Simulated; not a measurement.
# Nudged elastic band of SiHS (charge +1)

- system: SiHS, charge +1
- method: UKS r2SCAN/def2-SVP

One setting was made poor on purpose. It belongs to a series of runs on one base structure; here: band between the two ends. Figures and captions count atoms from 1; the log counts them from 0 in places.

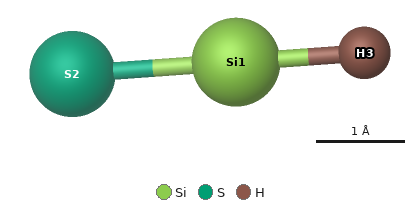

Figure 1. The input geometry (ball-and-stick view, seen at a tilt; atoms are numbered from 1 in the order of the input). Bond lengths as drawn: H–Si 1.48 Å and S–Si 1.89 Å.

### Input
```yaml
crystal:
  periodic: [false, false, false]
  atoms:
    - { symbol: Si, position_ang: [-0.010648, -0.134019, -0.02054] }
    - { symbol: S, position_ang: [0.13748, 1.730132, 0.265089] }
    - { symbol: H, position_ang: [-0.126822, -1.596114, -0.244559] }
total_charge: 1
magnetization:
  spin_polarized: true
basis:
  gaussian: { orbitals: def2-SVP }
hamiltonian:
  xc: r2scan
neb:
  order_check: false
  images: 1
  f_tol: 0.05
  max_iterations: 60
  climbing: true
  final_atoms:
    - { symbol: Si, position_ang: [0.1398228, 1.75992049, 0.26962867] }
    - { symbol: S, position_ang: [-0.01637475, -0.2062236, -0.03159245] }
    - { symbol: H, position_ang: [-0.12343805, -1.55369789, -0.23804622] }
  initial_path:
    images:
      - { positions_ang: [[-0.010648, -0.134019, -0.02054], [0.13748, 1.730132, 0.265089], [-0.126822, -1.596114, -0.244559]] }
      - { positions_ang: [[-0.74533972, -0.11990192, -0.76458155], [0.39381459, 0.88565398, 0.46370191], [0.35153513, -0.76575305, 0.30086964]] }
      - { positions_ang: [[0.1398228, 1.75992049, 0.26962867], [-0.01637475, -0.2062236, -0.03159245], [-0.12343805, -1.55369789, -0.23804622]] }
```

Launch command:
```bash
dft run input.yaml --threads 1 --pin off --max-ram 2048MiB --backend cpu --events-out ev --progress --plain --runs-dir out
```

### The program's output
```
Engine: dft, x86_64-unknown-linux-gnu
Functional definition: r2SCAN
  parameter k0 = 0.174
  parameter k1 = 0.065
  parameter a1 = 4.9479
  exchange = r2scan_x(k0 = k0, k1 = k1, a1 = a1)
  correlation = r2scan_c
459 factors; their error is unknown
mean field evaluation 1: about -18707.6829 eV, gradient 2.6e1 eV
mean field evaluation 2: about -18653.5978 eV, gradient 8.0e1 eV
mean field evaluation 4: about -18712.2855 eV, gradient 6.3e0 eV
mean field evaluation 8: about -18712.5601 eV, gradient 2.2e-2 eV
mean field evaluation 16: about -18712.5108 eV, gradient 5.7e-6 eV
mean field -18712.51076610 eV, -687.6720868589 hartree, gradient 5.7e-6 eV, S^2 0.000000; 0 other end points of the search recorded, 0 dependent functions left out
the calculation of the forces begins
reference -18712.51077350 eV, -687.6720871306 hartree; 15, 15 occupied and 26, 26 virtual orbitals, 459 factors
459 factors; their error is unknown
mean field -18712.41374459 eV, -687.6685213841 hartree, gradient 5.3e-6 eV, S^2 0.000000; 0 other end points of the search recorded, 0 dependent functions left out
the calculation of the forces begins
reference -18712.41375280 eV, -687.6685216857 hartree; 15, 15 occupied and 26, 26 virtual orbitals, 459 factors
NEB end point (image 0): max|allowed force component| = 3.969e-3 eV/Å (the criterion of neb.relax_end_points is 1.000e-2)
NEB end point (image 2): max|allowed force component| = 1.947e-4 eV/Å (the criterion of neb.relax_end_points is 1.000e-2)
459 factors; their error is unknown
mean field evaluation 32: about -18708.5941 eV, gradient 2.3e1 eV
mean field -18711.95795300 eV, -687.6517713523 hartree, gradient 4.5e-5 eV, S^2 0.000000; 1 other end points of the search recorded, 0 dependent functions left out
the calculation of the forces begins
reference -18711.95796070 eV, -687.6517716351 hartree; 15, 15 occupied and 26, 26 virtual orbitals, 459 factors
NEB iter   1: max|band force component| = 1.249e0 eV/Å  barrier→ = 0.5528 eV  barrier← = 0.4558 eV  Δτ_max = 0.0462 Å  (104 SCF iters)
these checks for a lower state are left out or cut short: starts, cluster_reference, orbital_swaps, neighbouring_geometries, increment
459 factors; their error is unknown
mean field -18712.00513918 eV, -687.6535054124 hartree, gradient 1.7e-5 eV, S^2 0.000000; 0 other end points of the search recorded, 0 dependent functions left out
the calculation of the forces begins
reference -18712.00514691 eV, -687.6535056964 hartree; 15, 15 occupied and 26, 26 virtual orbitals, 459 factors
NEB iter   2: max|band force component| = 1.810e0 eV/Å  barrier→ = 0.5056 eV  barrier← = 0.4086 eV  CI = image 1  Δτ_max = 0.2000 Å  (36 SCF iters)
these checks for a lower state are left out or cut short: starts, cluster_reference, orbital_swaps, neighbouring_geometries, increment
459 factors; their error is unknown
mean field evaluation 64: about -18710.8722 eV, gradient 8.1e-6 eV
mean field -18710.87222152 eV, -687.6118714563 hartree, gradient 8.0e-6 eV, S^2 0.000000; 0 other end points of the search recorded, 0 dependent functions left out
the calculation of the forces begins
reference -18710.87222906 eV, -687.6118717331 hartree; 15, 15 occupied and 26, 26 virtual orbitals, 459 factors
NEB iter   3: max|band force component| = 4.353e0 eV/Å  barrier→ = 1.6385 eV  barrier← = 1.5415 eV  CI = image 1  Δτ_max = 0.1005 Å  (53 SCF iters)
these checks for a lower state are left out or cut short: starts, cluster_reference, orbital_swaps, neighbouring_geometries, increment
459 factors; their error is unknown
mean field -18710.74082232 eV, -687.6070426248 hartree, gradient 2.2e-5 eV, S^2 0.225491; 1 other end points of the search recorded, 0 dependent functions left out
the calculation of the forces begins
reference -18710.74082985 eV, -687.6070429013 hartree; 15, 15 occupied and 26, 26 virtual orbitals, 459 factors
NEB iter   4: max|band force component| = 4.823e0 eV/Å  barrier→ = 1.7699 eV  barrier← = 1.6729 eV  CI = image 1  Δτ_max = 0.0990 Å  (93 SCF iters)
these checks for a lower state are left out or cut short: starts, cluster_reference, orbital_swaps, neighbouring_geometries, increment
459 factors; their error is unknown
mean field evaluation 96: about -18711.0860 eV, gradient 2.1e-5 eV
mean field -18711.08597970 eV, -687.6197269242 hartree, gradient 2.1e-5 eV, S^2 0.340363; 0 other end points of the search recorded, 0 dependent functions left out
the calculation of the forces begins
reference -18711.08598722 eV, -687.6197272007 hartree; 15, 15 occupied and 26, 26 virtual orbitals, 459 factors
NEB iter   5: max|band force component| = 2.370e0 eV/Å  barrier→ = 1.4248 eV  barrier← = 1.3278 eV  CI = image 1  Δτ_max = 0.1992 Å  (53 SCF iters)
these checks for a lower state are left out or cut short: starts, cluster_reference, orbital_swaps, neighbouring_geometries, increment
459 factors; their error is unknown
mean field -18711.08993351 eV, -687.6198722241 hartree, gradient 1.8e-5 eV, S^2 0.000000; 0 other end points of the search recorded, 0 dependent functions left out
the calculation of the forces begins
reference -18711.08994107 eV, -687.6198725019 hartree; 15, 15 occupied and 26, 26 virtual orbitals, 459 factors
NEB iter   6: max|band force component| = 3.424e0 eV/Å  barrier→ = 1.4208 eV  barrier← = 1.3238 eV  CI = image 1  Δτ_max = 0.0992 Å  (73 SCF iters)
these checks for a lower state are left out or cut short: starts, cluster_reference, orbital_swaps, neighbouring_geometries, increment
459 factors; their error is unknown
mean field evaluation 128: about -18711.1213 eV, gradient 1.1e-7 eV
mean field -18711.12131556 eV, -687.6210254932 hartree, gradient 3.4e-10 eV, S^2 0.000000; 0 other end points of the search recorded, 0 dependent functions left out
the calculation of the forces begins
reference -18711.12132312 eV, -687.6210257712 hartree; 15, 15 occupied and 26, 26 virtual orbitals, 459 factors
NEB iter   7: max|band force component| = 1.635e0 eV/Å  barrier→ = 1.3895 eV  barrier← = 1.2924 eV  CI = image 1  Δτ_max = 0.0815 Å  (113 SCF iters)
these checks for a lower state are left out or cut short: starts, cluster_reference, orbital_swaps, neighbouring_geometries, increment
459 factors; their error is unknown
mean field -18711.16677246 eV, -687.6226960036 hartree, gradient 1.1e-5 eV, S^2 0.152151; 1 other end points of the search recorded, 0 dependent functions left out
the calculation of the forces begins
reference -18711.16678002 eV, -687.6226962814 hartree; 15, 15 occupied and 26, 26 virtual orbitals, 459 factors
NEB iter   8: max|band force component| = 2.182e-1 eV/Å  barrier→ = 1.3440 eV  barrier← = 1.2470 eV  CI = image 1  Δτ_max = 0.0138 Å  (108 SCF iters)
these checks for a lower state are left out or cut short: starts, cluster_reference, orbital_swaps, neighbouring_geometries, increment
459 factors; their error is unknown
mean field evaluation 160: about -18711.1691 eV, gradient 1.4e-5 eV
mean field -18711.16912361 eV, -687.6227824065 hartree, gradient 1.4e-5 eV, S^2 0.156189; 0 other end points of the search recorded, 0 dependent functions left out
the calculation of the forces begins
reference -18711.16913118 eV, -687.6227826848 hartree; 15, 15 occupied and 26, 26 virtual orbitals, 459 factors
NEB iter   9: max|band force component| = 1.253e-1 eV/Å  barrier→ = 1.3416 eV  barrier← = 1.2446 eV  CI = image 1  Δτ_max = 0.0399 Å  (65 SCF iters)
these checks for a lower state are left out or cut short: starts, cluster_reference, orbital_swaps, neighbouring_geometries, increment
459 factors; their error is unknown
mean field evaluation 192: about -18711.1767 eV, gradient 1.7e-5 eV
mean field -18711.17671801 eV, -687.6230614959 hartree, gradient 9.2e-8 eV, S^2 0.010029; 0 other end points of the search recorded, 0 dependent functions left out
the calculation of the forces begins
reference -18711.17672561 eV, -687.6230617750 hartree; 15, 15 occupied and 26, 26 virtual orbitals, 459 factors
NEB iter  10: max|band force component| = 3.074e-1 eV/Å  barrier→ = 1.3340 eV  barrier← = 1.2370 eV  CI = image 1  Δτ_max = 0.0200 Å  (170 SCF iters)
these checks for a lower state are left out or cut short: starts, cluster_reference, orbital_swaps, neighbouring_geometries, increment
459 factors; their error is unknown
mean field evaluation 224: about -18711.1690 eV, gradient 1.1e-5 eV
mean field -18711.16903178 eV, -687.6227790319 hartree, gradient 1.1e-5 eV, S^2 0.092727; 0 other end points of the search recorded, 0 dependent functions left out
the calculation of the forces begins
reference -18711.16903936 eV, -687.6227793105 hartree; 15, 15 occupied and 26, 26 virtual orbitals, 459 factors
NEB iter  11: max|band force component| = 8.584e-2 eV/Å  barrier→ = 1.3417 eV  barrier← = 1.2447 eV  CI = image 1  Δτ_max = 0.0078 Å  (75 SCF iters)
these checks for a lower state are left out or cut short: starts, cluster_reference, orbital_swaps, neighbouring_geometries, increment
459 factors; their error is unknown
mean field -18711.16831166 eV, -687.6227525681 hartree, gradient 5.2e-6 eV, S^2 0.122308; 0 other end points of the search recorded, 0 dependent functions left out
the calculation of the forces begins
reference -18711.16831924 eV, -687.6227528465 hartree; 15, 15 occupied and 26, 26 virtual orbitals, 459 factors
459 factors; their error is unknown
mean field evaluation 256: about -18711.1644 eV, gradient 5.0e-4 eV
mean field -18711.16831166 eV, -687.6227525681 hartree, gradient 5.2e-6 eV, S^2 0.122308; 5 other end points of the search recorded, 0 dependent functions left out
the calculation of the forces begins
reference -18711.16831924 eV, -687.6227528465 hartree; 15, 15 occupied and 26, 26 virtual orbitals, 459 factors
NEB iter  12: max|band force component| = 6.614e-3 eV/Å  barrier→ = 1.3425 eV  barrier← = 1.2454 eV  CI = image 1  Δτ_max = 0.0000 Å  (158 SCF iters)
```

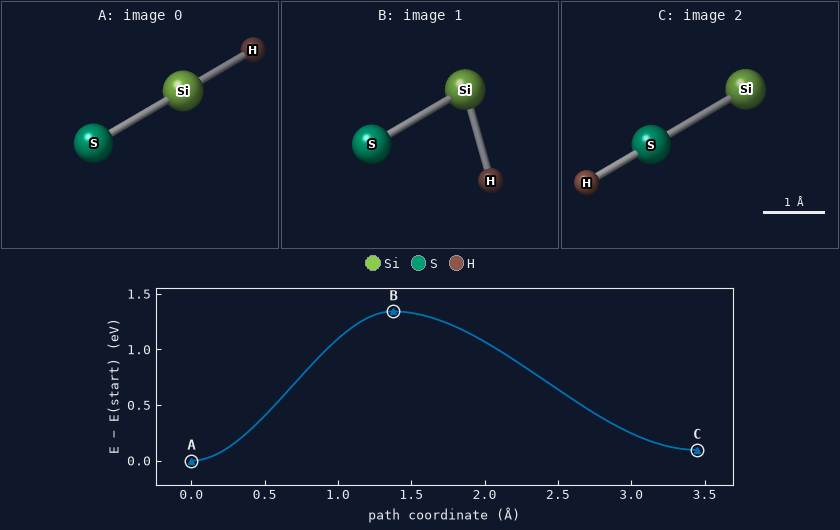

Figure 2. Images of the last band (counted from 0; ball-and-stick, seen at a tilt) above the energy along the path; the line is a cubic interpolation that uses the forces. The highest image is number 1, 1.342 eV above the start and 1.245 eV above the end (the climbing image); the end lies 0.097 eV above the start. The path is 3.45 Å long. The band converged in 12 iterations.

```
Total energy: -18711.16831924 eV, -687.6227528465 hartree
Atom 0 at    -0.645204    -0.098612    -0.661485 Å, force    -0.004770     0.001284    -0.004744 eV/Å
Atom 1 at     0.386630     1.143972     0.475180 Å, force     0.001180    -0.006030     0.000759 eV/Å
Atom 2 at     0.258583    -1.045361     0.186295 Å, force     0.003590     0.004746     0.003985 eV/Å
Dipole moment:    -0.251758    -0.416522    -0.285569 e Å
this run last wrote the band of iteration 12 to [file]
```

### The last band as extended XYZ (Å, eV, eV/Å)
```
3
Properties=species:S:1:pos:R:3:forces:R:3 image=0 energy=-18712.51077
Si   -0.0106   -0.1340   -0.0205    0.0003   0.0040   0.0006
S     0.1375    1.7301    0.2651   -0.0001  -0.0007  -0.0001
H    -0.1268   -1.5961   -0.2446   -0.0003  -0.0032  -0.0005
3
Properties=species:S:1:pos:R:3:forces:R:3 image=1 energy=-18711.16831
Si   -0.6452   -0.0986   -0.6615   -0.0048   0.0013  -0.0047
S     0.3866    1.1440    0.4752    0.0012  -0.0060   0.0008
H     0.2586   -1.0454    0.1863    0.0036   0.0047   0.0040
3
Properties=species:S:1:pos:R:3:forces:R:3 image=2 energy=-18712.41375
Si    0.1398    1.7599    0.2696    0.0000   0.0002   0.0000
S    -0.0164   -0.2062   -0.0316    0.0000  -0.0002   0.0000
H    -0.1234   -1.5537   -0.2380    0.0000   0.0000   0.0000
```

### Key numbers

```csv
quantity,value
outcome,converged
"highest image above the start",1.343 eV
"highest image above the end",1.245 eV
hardware,"1 thread of Intel Xeon (Sapphire Rapids), 10 GiB of memory available, shared host"
wall time,41 s
peak memory,0.19 GiB
```

### Notes

A deliberately poor setting: few images. ⟨S²⟩ is 0.12 against 0.00 for a pure state: the solution is spin-contaminated. Whether the highest image is a saddle point, and of what order, was not checked.
